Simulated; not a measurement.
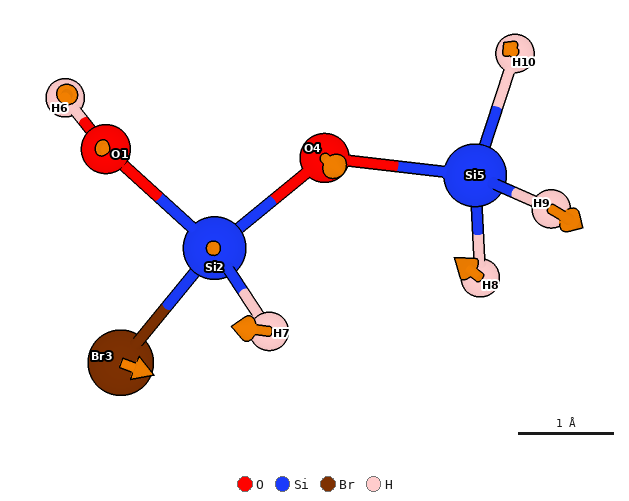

A relaxation of Si$_{2}$H$_{5}$O$_{2}$Br (coarse preliminary run). The starting structure is drawn; orange arrows show the displacements, at their true length. The two geometries are superimposed by the best rigid fit.

A ball-and-stick model, seen from a free direction.

The start comes from a force field.

All numbers below come from RKS PBE-D4/def2-SVP. (force threshold 0.03 eV/Å; at most 200 steps)

> What happened in the run?

Over 12 accepted moves (13 points after the start) the energy falls by 0.284 eV. The largest force component goes from 3.6 to 0.02 eV/Å. The line search rejected the trial step at point 3 of the run, counted from 0. H9 moves most after the best rigid fit: 0.56 Å. By element the largest moves are H 0.56 Å, O 0.53 Å, Br 0.39 Å, Si 0.14 Å. Near-neighbour distances that change, for instance: O1–H6 0.911 → 0.974 Å, Si5–H9 1.447 → 1.503 Å, Si2–Br3 2.194 → 2.250 Å, Si2–H7 1.450 → 1.487 Å. Among the angles between lasting bonds that change: Si2–O4–Si5 135.9° → 146.5°, O1–Si2–H7 112.3° → 106.1°, O1–Si2–O4 107.3° → 111.0°. Among other motions, groups turn about Si2–O4 by about 60°, O4–Si5 by about 40°.

Time and hardware: a run of the calculation behind this (10 atoms in its input) took 17 s of wall time on 4 threads of AMD EPYC 7B13. The command was `dft run in.yaml --threads 4 --pin off --events-out ev --progress --plain --max-ram 10444MiB`. The host was shared with other jobs. The program was a development build.
